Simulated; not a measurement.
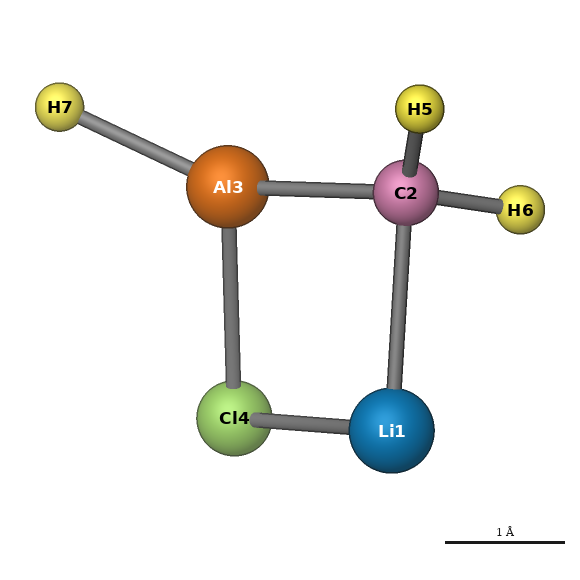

The atoms are numbered. Computed geometry: PBE0-D4/def2-TZVP optimisation. No frequency run is at hand to confirm it as a minimum.

Give the bond lengths.

```
   bond  length (Å)
 Li1–C2       2.028
Li1–Cl4       2.340
 C2–Al3       1.850
  C2–H5       1.088
  C2–H6       1.101
Al3–Cl4       2.236
 Al3–H7       1.580
```

Time and hardware: the PBE0-D4/def2-TZVP run behind this (7 atoms in its input) took 18 s of wall time on 2 threads of Arm Neoverse V2. The host was shared, so the time is rough. The program was a development build.
